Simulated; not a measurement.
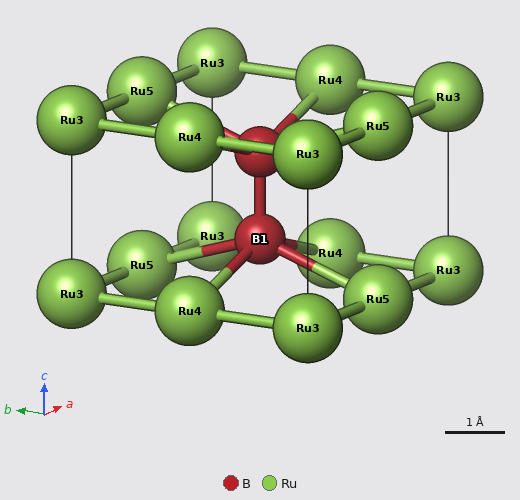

*The structure as given in the input (ball-and-stick view of the cell of the calculation, seen at an oblique angle; atoms are numbered from 1 in the order of the input).*

Near neighbours in the crystal (not all of them lie inside the picture): B has 2 B at 1.52 to 1.53 Å and 4 Ru at 2.46 Å; Ru has 4 Ru at 2.34 Å; Ru has 4 B at 2.46 Å and 2 Ru at 2.34 Å.

# Single-point calculation of Ru3B2

Ru3B2 (P4/mmm, 5 atoms in the cell), computed with DFT PBE, scalar-relativistic, plane waves, PAW, spin-polarised.

The structure was made by a generator, so it may or may not be a known phase. Figures and captions count atoms from 1; the log counts them from 0 in places.

### Log
```
Engine: dft, x86_64-unknown-linux-gnu
Pseudopotentials: kind: paw
Pseudopotential: B, paw, valence charge 3, recommended cutoff 420 eV (normal), B.paw
Pseudopotential: Ru, paw, valence charge 16, recommended cutoff 420 eV (normal), Ru.paw
Functional definition: PBE
  parameter kappa = 0.804
  parameter beta = 0.06672455060314922
  exchange = pbe_x(kappa = kappa, mu = beta*pi^2/3)
  correlation = pbe_c(beta = beta)
Crystal: 5 atoms, lattice volume = 66.520 Å³
Basis set: ecut = 420 eV, 1283 PW (Γ), exchange–correlation on 64×64×48 points (8 copies of the dense FFT grid, shifted against one another)
Bands: 35, of which v1, the nominal top of the filled ones, is band 27 counted from 1 (26 counted from 0)
Symmetry: 16 space group operations
Space group: P4/mmm (ITA 123), of the structure as read, at distance tolerance 4.1e-5 Å
Magnetic group: BNS 123.339 (UNI 999), of the structure as read, at distance tolerance 4.1e-5 Å
k-points: 24 of 96
Non-local potential: B, projectors of the file, l = 0: 2, l = 1: 2, l = 2: 1
Non-local potential: Ru, projectors of the file, l = 0: 3, l = 1: 2, l = 2: 2, l = 3: 1
PAW form: soft (Blöchl's): semilocal exchange-correlation on the pseudo side does not see the compensation charge
PAW one-centre angular grid: B, 110 points (default); XC on 64 Gauss nodes
PAW one-centre angular grid: Ru, 590 points (default); XC on 64 Gauss nodes
Initial density: superposition of atomic densities (chi_scale 0.1, normalization cell)
Starting moments: Σ|m| = 3 μB on 3 of 5 sites
Initial wavefunctions: pseudopotential atomic-orbital guess
Functional: x = pbe(κ = 0.804, μ = 0.2195149727645171), c = pbe(β = 0.06672455060314922)
SCF iter   1: F=—  HF=-17948.490885 eV  |F-HF|=—  |Δ(HF+E_count)|=         —  Δρ=1.02e-1 (↑1.02e-1 ↓5.53e-2)  dr2=2.76e1  dr2_m=8.97e-1  M=0.913 μB ∫|m|=1.019 μB  β_m=0.30  ethr=3.10e-3  ⟨swp⟩=5.4  Hψ=5751  notcnv=0
preconditioner: auto → Kerker (q_TF=auto, 2.635 Å⁻¹)  [metal: Δε(μ)=0.013 eV  Ē_g=6.556 eV  σ=0.100 eV  W_gap=0.07  n_scr=18 (ndim 8)  ℏωp=24.9 eV  f_vac=0.000  D(μ)=4.21/eV (n_scr^D=38)]
spin=Collinear: Kerker preconditioning applied to the charge; magnetization (m = ρ↑ − ρ↓) channel mixes plain (no charge-response kernel on spin).
SCF iter   2: F=—  HF=-17944.846871 eV  |F-HF|=—  |Δ(HF+E_count)|=    3.64e0  Δρ=6.45e-2 (↑6.45e-2 ↓3.57e-2)  dr2=1.01e1  dr2_m=5.45e-1  M=0.710 μB ∫|m|=0.788 μB  β_m=0.30  ethr=3.10e-3  ⟨swp⟩=2.5  Hψ=3035  notcnv=0  defer=82
SCF iter   3: F=—  HF=-17943.046081 eV  |F-HF|=—  |Δ(HF+E_count)|=    1.80e0  Δρ=3.14e-2 (↑1.96e-2 ↓3.14e-2)  dr2=4.92e-1  dr2_m=2.57e-1  M=0.736 μB ∫|m|=0.798 μB  β_m=0.30  ethr=3.10e-3  ⟨swp⟩=2.8  Hψ=3162  notcnv=0  defer=85
SCF iter   4: F=—  HF=-17943.040739 eV  |F-HF|=—  |Δ(HF+E_count)|=   5.34e-3  Δρ=2.36e-2 (↑1.54e-2 ↓2.36e-2)  dr2=2.52e-1  dr2_m=1.68e-1  M=0.606 μB ∫|m|=0.657 μB  β_m=0.30  ethr=9.11e-4  ⟨swp⟩=2.0  Hψ=2180  notcnv=0  defer=77
SCF iter   5: F=—  HF=-17943.015212 eV  |F-HF|=—  |Δ(HF+E_count)|=   2.55e-2  Δρ=1.44e-2 (↑1.44e-2 ↓1.25e-2)  dr2=1.18e-2  dr2_m=1.08e-1  M=0.512 μB ∫|m|=0.552 μB  β_m=0.30  ethr=4.67e-4  ⟨swp⟩=2.4  Hψ=2856  notcnv=0  defer=77
SCF iter   6: F=—  HF=-17943.031665 eV  |F-HF|=—  |Δ(HF+E_count)|=   1.65e-2  Δρ=1.09e-2 (↑1.09e-2 ↓1.07e-2)  dr2=4.40e-3  dr2_m=6.99e-2  M=0.433 μB ∫|m|=0.466 μB  β_m=0.30  ethr=2.19e-5  ⟨swp⟩=1.6  Hψ=2396  notcnv=0  defer=82
SCF iter   7: F=—  HF=-17943.042832 eV  |F-HF|=—  |Δ(HF+E_count)|=   1.12e-2  Δρ=8.80e-3 (↑8.80e-3 ↓8.47e-3)  dr2=6.62e-4  dr2_m=4.53e-2  M=0.371 μB ∫|m|=0.399 μB  β_m=0.30  ethr=8.15e-6  ⟨swp⟩=2.2  Hψ=2539  notcnv=0  defer=82
SCF iter   8: F=—  HF=-17943.050306 eV  |F-HF|=—  |Δ(HF+E_count)|=   7.47e-3  Δρ=7.08e-3 (↑7.03e-3 ↓7.08e-3)  dr2=3.56e-4  dr2_m=3.03e-2  M=0.316 μB ∫|m|=0.338 μB  β_m=0.30  ethr=1.23e-6  ⟨swp⟩=2.2  Hψ=2317  notcnv=0  defer=82
Mixer restart at iter 8: flushing history
spin-set hold released at iteration 8 (site moments contracting): the magnetisation degrees of freedom join the quasi-Newton model from the next iteration; the mixer history was flushed
SCF iter   9: F=—  HF=-17943.055467 eV  |F-HF|=—  |Δ(HF+E_count)|=   5.16e-3  Δρ=5.77e-3 (↑5.77e-3 ↓5.77e-3)  dr2=2.30e-4  dr2_m=2.02e-2  M=0.272 μB ∫|m|=0.291 μB  β_m=0.49  ethr=6.60e-7  ⟨swp⟩=2.0  Hψ=2238  notcnv=0  defer=82
SCF iter  10: F=—  HF=-17943.066188 eV  |F-HF|=—  |Δ(HF+E_count)|=   1.07e-2  Δρ=1.82e-3 (↑1.79e-3 ↓1.82e-3)  dr2=9.42e-5  dr2_m=1.98e-3  M=0.116 μB ∫|m|=0.125 μB  β_m=0.82  ethr=4.27e-7  ⟨swp⟩=3.1  Hψ=3291  notcnv=0  defer=82
SCF iter  11: F=—  HF=-17943.068138 eV  |F-HF|=—  |Δ(HF+E_count)|=   1.95e-3  Δρ=8.03e-4 (↑8.03e-4 ↓6.04e-4)  dr2=1.62e-3  dr2_m=9.72e-5  M=0.030 μB ∫|m|=0.033 μB  β_m=0.75  ethr=1.74e-7  ⟨swp⟩=3.1  Hψ=3641  notcnv=0  defer=82
SCF iter  12: F=—  HF=-17943.068096 eV  |F-HF|=—  |Δ(HF+E_count)|=   4.22e-5  Δρ=5.72e-4 (↑3.88e-4 ↓5.72e-4)  dr2=5.85e-4  dr2_m=7.08e-5  M=0.024 μB ∫|m|=0.027 μB  β_m=0.75  ethr=1.74e-7  ⟨swp⟩=2.0  Hψ=2933  notcnv=0  defer=82
SCF iter  13: F=—  HF=-17943.068137 eV  |F-HF|=—  |Δ(HF+E_count)|=   4.12e-5  Δρ=2.45e-4 (↑1.71e-4 ↓2.45e-4)  dr2=1.09e-4  dr2_m=1.31e-5  M=0.010 μB ∫|m|=0.012 μB  β_m=0.87  ethr=1.74e-7  ⟨swp⟩=2.5  Hψ=2669  notcnv=0  defer=82
SCF iter  14: F=—  HF=-17943.068146 eV  |F-HF|=—  |Δ(HF+E_count)|=   8.67e-6  Δρ=5.19e-5 (↑3.53e-5 ↓5.19e-5)  dr2=3.80e-6  dr2_m=6.92e-7  M=0.002 μB ∫|m|=0.003 μB  β_m=0.94  ethr=1.74e-7  ⟨swp⟩=1.7  Hψ=1965  notcnv=0  defer=82
SCF iter  15: F=—  HF=-17943.067770 eV  |F-HF|=—  |Δ(HF+E_count)|=   3.76e-4  Δρ=9.75e-6 (↑8.57e-6 ↓9.75e-6)  dr2=6.30e-8  dr2_m=2.44e-8  M=0.000 μB ∫|m|=0.000 μB  β_m=0.94  ethr=1.85e-10  ⟨swp⟩=8.9  Hψ=8747  notcnv=0
iter 16 did not close the SCF: its close was put off for a magnetic moment that had not settled (scf_convergence_deferred on its scf_iter line)
SCF iter  16: F=-17943.067770 eV  HF=-17943.067770 eV  |F-HF|=1.67e-9  |Δ(HF+E_count)|=   3.19e-8  Δρ=2.98e-6 (↑2.98e-6 ↓2.52e-6)  dr2=3.94e-9  dr2_m=2.55e-9  M=-0.000 μB ∫|m|=0.000 μB  β_m=0.97  ethr=1.17e-10  ⟨swp⟩=2.8  Hψ=5494  notcnv=0
iter 17 did not close the SCF: its close was put off for a magnetic moment that had not settled (scf_convergence_deferred on its scf_iter line)
SCF iter  17: F=-17943.067770 eV  HF=-17943.067770 eV  |F-HF|=3.13e-10  |Δ(HF+E_count)|=   3.48e-9  Δρ=9.42e-7 (↑6.29e-7 ↓9.42e-7)  dr2=7.68e-10  dr2_m=1.48e-10  M=-0.000 μB ∫|m|=0.000 μB  β_m=0.98  ethr=7.30e-12  ⟨swp⟩=1.5  Hψ=4753  notcnv=0
SCF iter  18: F=-17943.067770 eV  HF=-17943.067770 eV  |F-HF|=2.55e-11  |Δ(HF+E_count)|=  2.29e-10  Δρ=3.16e-7 (↑2.44e-7 ↓3.16e-7)  dr2=3.90e-11  dr2_m=2.61e-11  M=-0.000 μB ∫|m|=0.000 μB  ethr=1.42e-12  ⟨swp⟩=1.0  Hψ=4029  notcnv=0
WARN: the starting moments were not kept: the SCF closed with an absolute magnetisation of 1.1e-5 μB, where they sum to 3 μB in size (3 sites). That is at most 0.1 of that sum. Measured as dr2_m measures the in/out step, that magnetisation stands 3.3e-11 eV from none, at or under the dr2_threshold of 1.0e-7 eV: it is no larger than a step whose dr2_m would equal this threshold. The system may hold no moment; this SCF shows only that its start led to no more than that. To try another start: raise the starting moments (crystal.atoms[].spin, magnetization.per_species, magnetization.initial_magnetization, or on a non-collinear deck that types none of these the spinor_matrix: blocks that start its atoms; where the total moment is fixed, keep their sum and leave initial_magnetization as it is; typed ones take the place of any that the run laid by itself, positive ones on a crystal's lanthanoids without a Hubbard term where scf.initial_density.shell_occupations: [] is typed) or, if the notice of its spin-set hold's release reads "site moments contracting" or "site moments show no strong build", lengthen the hold (scf.mixing.spin_hold: { on: { confirm: 4 } }). Each may lead to a state that holds a moment. A second SCF, from the converged charge density, with the starting moments and any scf.initial_density.shell_occupations laid on it anew, would have followed, and was not run: the deck does not ask for one (magnetization.retry_lost_moments is false, the default). To let it run, set magnetization.retry_lost_moments: true and run the deck again, where that key's refused combinations let it; where memory then withholds it, that run's warning says so.
SCF 1 converged in 18 iterations: F = -17943.067770 eV  dr2 = 3.90e-11
  greatest PAW one-centre occupation: 0.999 electrons in one spin orbital (limit 2), on the Ru atom at site 2 (counted from 0), in its partial waves of l = 0
```

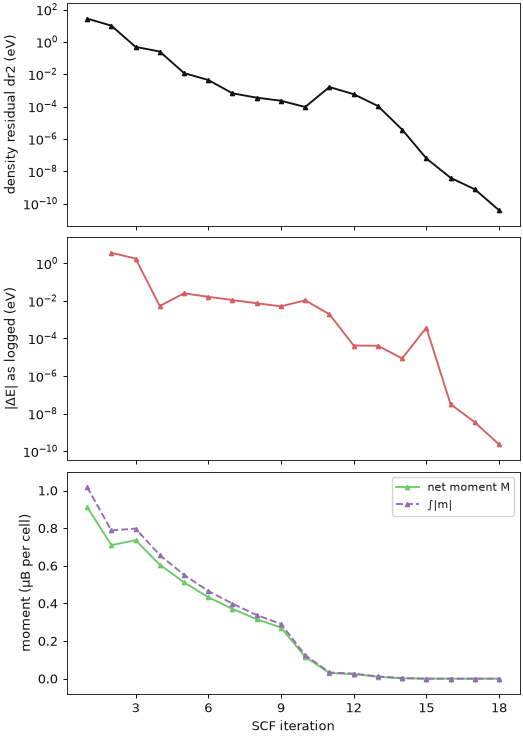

*Convergence of the self-consistent field: density residual dr2, size of the energy change and magnetic moment against the SCF iteration.*

The residual comes down, with one marked jump up, by a factor of about 15, at step 11. The net moment goes from 0.9 to 0.0 μB per cell, and ∫|m| falls to zero.

```
SCF converged after 18 iterations
Magnetization: -0.0000 μB (27.0000 up, 27.0000 down)
Absolute magnetization: 0.0000 μB (∫|ρ↑−ρ↓|, with the PAW one-centre terms)
Spin contamination: 0.0000 ħ² per cell (⟨S²⟩ above its minimum at these occupations)
Per-site moments (μB) at R_I (Å): [(-1.2196515412889025e-7, 0.6263633693870561), (-1.2196515413161084e-7, 0.6263633693870561), (-5.84992738279639e-6, 0.9640702962412501), (9.490410113936271e-7, 0.9640702962412501), (9.490410120549288e-7, 0.9640702962412501)]
Free energy (F): -17943.067770 eV
Harris-Foulkes:  -17943.067770 eV  (|F-HF|=2.55e-11)
Internal energy: -17943.049574 eV  (E = F + TS)
E sigma→0 (E₀):  -17943.058672 eV
Entropy (-TS):   -0.018195 eV (-3.639 meV/atom)
Fermi energy:    15.585216 eV
--- Per-component energies (eV) ---
  E_band       = -466.224785
  E_kinetic    = 1640.236226
  E_local      = -5465.769092  (includes V_loc(G=0)·N_el)
  E_nonlocal   = 1062.495858
  E_hartree    = 1880.102062
  E_xc         = -631.286213
  E_vxc        = -787.508942  (∫ρ·V_xc dr)
  E_paw        = -10543.145006  (= ΣΔE_a)
  E_vpaw       = -675.882664  (= ΣTr[D̂ρ^β])
  E_aug_tail   = -0.000584  (compensation charges beyond the density's cutoff)
  E_ewald      = -5885.682826
  E_smearing   = -0.018195  (= −TS)
  E_closure    = 0.000000  (closes the sum)
  Σ components = -17943.067770   (vs F -17943.067770, Δ=0.00e0)
--- Forces (eV/Å), atoms counted from 1 ---
  atom   1  B      0.00000000     0.00000000     0.00042772
  atom   2  B     -0.00000000     0.00000000    -0.00042772
  atom   3  Ru     0.00000000     0.00000000     0.00000000
  atom   4  Ru     0.00000000     0.00000000     0.00000000
  atom   5  Ru    -0.00000000    -0.00000000    -0.00000000
  max |Σ_I F_I| component: 4.89e-29 eV/Å
--- Stress (GPa, compression-positive) ---
       -0.004832       0.000000       0.000000
        0.000000      -0.004832       0.000000
        0.000000       0.000000      -0.017208
  P = ⅓ Tr σ = -0.0090 GPa (-0.090 kbar)
--- Band table (eV; the first three rows and the last of 48) ---
  k-point 0 ↑: bands = ["-57.6479", "-56.9182", "-56.8677", "-28.4982", "-28.4982", "-27.3725", "-26.8028", "-26.8028", "-26.6154", "-26.5934", "-26.5684", "-26.5684", "4.5641", "9.8337", "9.8762", "10.1430", "10.6468", "12.1984", "12.1984", "12.3634", "12.4969", "12.4969", "13.2162", "14.5769", "15.0444", "15.0444", "15.3337", "16.3369", "17.0773", "17.1244", "17.1244", "18.3963", "20.3505", "20.3505", "22.0722"]
  k-point 1 ↑: bands = ["-57.6452", "-56.9155", "-56.8650", "-28.4937", "-28.4937", "-27.4104", "-26.7993", "-26.7993", "-26.6521", "-26.6295", "-26.5664", "-26.5664", "4.8657", "9.8686", "9.9684", "10.2284", "10.4564", "11.5347", "11.5347", "12.6245", "12.8459", "12.8459", "13.8762", "14.9693", "14.9693", "15.0783", "15.3560", "16.4665", "16.9866", "16.9866", "17.0983", "18.3784", "21.2784", "21.2784", "22.4464"]
  k-point 2 ↑: bands = ["-57.6396", "-56.9101", "-56.8598", "-28.4847", "-28.4847", "-27.4856", "-26.7923", "-26.7923", "-26.7249", "-26.7010", "-26.5622", "-26.5622", "5.6722", "9.2880", "9.9389", "10.1614", "10.4210", "10.7343", "10.7343", "12.9798", "12.9798", "14.2781", "15.2444", "15.2444", "15.2870", "15.4010", "16.4540", "16.7158", "16.7158", "17.1421", "17.1719", "18.2534", "21.3834", "21.6413", "21.6413"]
  k-point 23 ↓: bands = ["-57.5839", "-56.9123", "-56.9123", "-27.7446", "-27.7446", "-27.4882", "-27.3898", "-27.3524", "-26.8246", "-26.7685", "-26.7685", "-26.7453", "7.6224", "7.8494", "11.5211", "11.5211", "11.9398", "12.1866", "12.1866", "13.2666", "13.3756", "13.5483", "13.5483", "13.8904", "14.1912", "14.3625", "15.2607", "15.5538", "15.5538", "16.3206", "16.3206", "18.8567", "18.8567", "19.3671", "21.3703"]
--- Löwdin populations: 5 sites ---
  site symbol       q [e]    m [muB]
     0      B      3.3701    -0.0000
     1      B      3.3701    -0.0000
     2     Ru     15.8103    -0.0000
     3     Ru     15.6381     0.0000
     4     Ru     15.6381     0.0000
  spilling = 0.003207 (of n_electrons = 54.000000)
```

### File populations.tsv
```
# site	symbol	l	j	q_up	q_dn
# orbitals = lowdin
# n_electrons = 54.000000
# spilling = 0.003207
0	B	0_2S	-	0.380368	0.380368
0	B	1_2P	-	1.304684	1.304684
1	B	0_2S	-	0.380368	0.380368
1	B	1_2P	-	1.304684	1.304684
2	Ru	0_4S	-	0.975048	0.975048
2	Ru	0_5S	-	0.384128	0.384129
2	Ru	1_4P	-	2.992553	2.992553
2	Ru	2_4D	-	3.553441	3.553448
3	Ru	0_4S	-	0.978070	0.978070
3	Ru	0_5S	-	0.257551	0.257551
3	Ru	1_4P	-	2.993447	2.993447
3	Ru	2_4D	-	3.589998	3.589997
4	Ru	0_4S	-	0.978070	0.978070
4	Ru	0_5S	-	0.257551	0.257551
4	Ru	1_4P	-	2.993447	2.993447
4	Ru	2_4D	-	3.589998	3.589997
```

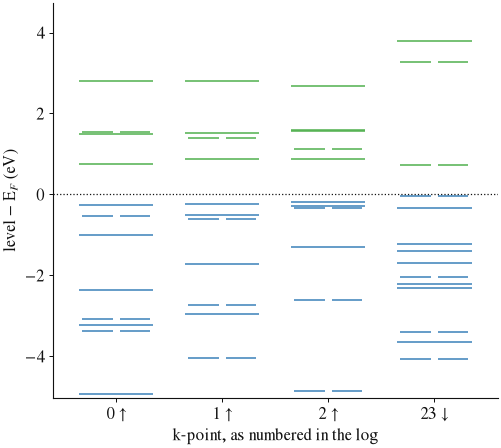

*Kohn–Sham levels near the Fermi level (dotted) at the few k-points that the log prints; levels within 0.02 eV of each other stand side by side.*

The system is metallic on the full mesh.

This output came from the following input.

### Input
```yaml
crystal:
  lattice:
    - [4.6742802242, 0.0, 0.0]
    - [0.0, 4.6742802242, 0.0]
    - [0.0, 0.0, 3.0445372573]
  atoms:
    - { symbol: B, position: [0.5, 0.5, 0.2493739647] }
    - { symbol: B, position: [0.5, 0.5, 0.7506260353] }
    - { symbol: Ru, position: [0.0, 0.0, 0.0], spin: 1.0 }
    - { symbol: Ru, position: [0.0, 0.5, 0.0], spin: 1.0 }
    - { symbol: Ru, position: [0.5, 0.0, 0.0], spin: 1.0 }
basis:
  ecutwfc: 420
kpoints:
  mp_grid: { grid: [4, 4, 6] }
hamiltonian:
  xc: pbe
scf:
  occupations: { method: gaussian, width: 0.1 }
  lower_state_search: "off"
output:
  forces: true
  stress: true
  eigenvalues: true
  populations: true
magnetization:
  spin_polarized: true
```

Command:
```bash
dft run input.yaml --threads 1 --pin off --max-ram 2560MiB --backend cpu --events-out ev --progress --plain --runs-dir out
```

### Summary

| quantity | value |
| --- | --- |
| outcome | converged |
| space group (tolerance 0.01 Å) | P4/mmm (123) |
| electrons treated | 54 |
| free energy | −17943.0678 eV |
| Fermi energy | 15.585 eV |
| gap on the k-point mesh | none (metallic) |
| net moment of the cell | 0.00 μB |
| integrated absolute moment | 0.00 μB |
| pressure | −0.01 GPa |
| largest force (length of the vector) | under 0.001 eV/Å |
| hardware | 1 thread of Intel Xeon @ 2.50GHz (Skylake/Cascade Lake), 189 GiB of memory available, shared host |
| wall time | 24 s |
| peak memory | 0.4 GiB |

### Notes

Warnings of the run: some starting moments were not kept.
